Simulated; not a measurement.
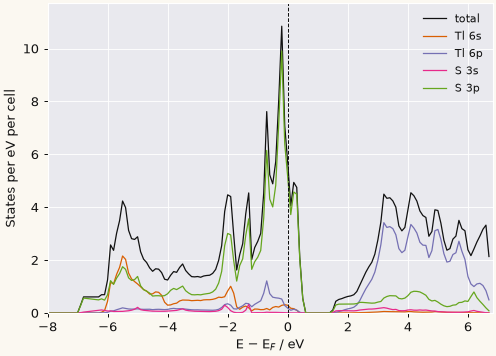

Density of states. Energies are counted from the Fermi level. The partial curves are projected on Löwdin-orthogonalised atomic shells.

The input:

```
crystal:
  lattice:
    - [5.9552133364, 0.0, 0.0]
    - [0.0, 5.9552133364, 0.0]
    - [0.0, 0.0, 4.4427227563]
  atoms:
    - { symbol: Tl, position: [0.0, 0.5, 0.0] }
    - { symbol: Tl, position: [0.5, 0.0, 0.0] }
    - { symbol: S, position: [0.0, 0.0, 0.5] }
    - { symbol: S, position: [0.5, 0.5, 0.2268668646] }
    - { symbol: S, position: [0.5, 0.5, 0.7731331354] }
basis:
  ecutwfc: 420
kpoints:
  mp_grid: { grid: [6, 6, 8] }
  band_path:
    path:
      - [[0.0, 0.0, 0.0], [0.0, 0.5, 0.0], [0.5, 0.5, 0.0], [0.0, 0.0, 0.0], [0.0, 0.0, 0.5], [0.0, 0.5, 0.5], [0.5, 0.5, 0.5], [0.0, 0.0, 0.5]]
      - [[0.0, 0.5, 0.0], [0.0, 0.5, 0.5]]
      - [[0.5, 0.5, 0.0], [0.5, 0.5, 0.5]]
    npoints: 14
hamiltonian:
  xc: pbe
scf:
  occupations: { method: gaussian, width: 0.1 }
  n_extra_bands: 12
output:
  forces: true
  stress: true
  eigenvalues: true
  populations: true
  dos: { projected: true, de: 0.02, nscf_kmesh: { grid: [8, 8, 10] } }
  bader: true
  write_density: true
  write_potential: true
  elf: true
  volumetric_format: npy
```

Run as:
```bash
dft run input.yaml --threads 1 --pin off --max-ram 2560MiB --backend cpu --events-out ev --progress --plain --runs-dir out
```

Metal or insulator, and how many states lie at the Fermi level?

Answer. It is a metal. The density of states at the Fermi level isn't well fixed here: it changes fast, and within 0.3 eV it runs from 4 to 11 per eV and cell.

Where is the tallest peak in the window, and which states make it?

Answer. The tallest peak in the window is at −0.2 eV; by projected weight it is S 3p almost alone.

Which states dominate at the Fermi level?

Answer. By projected weight, the states within 0.3 eV of the Fermi level are S 3p almost alone.

The structure is an invented one, so it need not be a known or stable phase. Spin-orbit coupling is left out, which matters for Tl. The run has no spin polarisation, and a density of states this high at the Fermi level may favour a magnetic state.

Time and hardware: the PBE single point behind this (5 atoms in its input) took 67 s of wall time on one thread of Arm Neoverse V1, with a peak memory of 0.62 GiB. The host was shared, and the program was a development build.
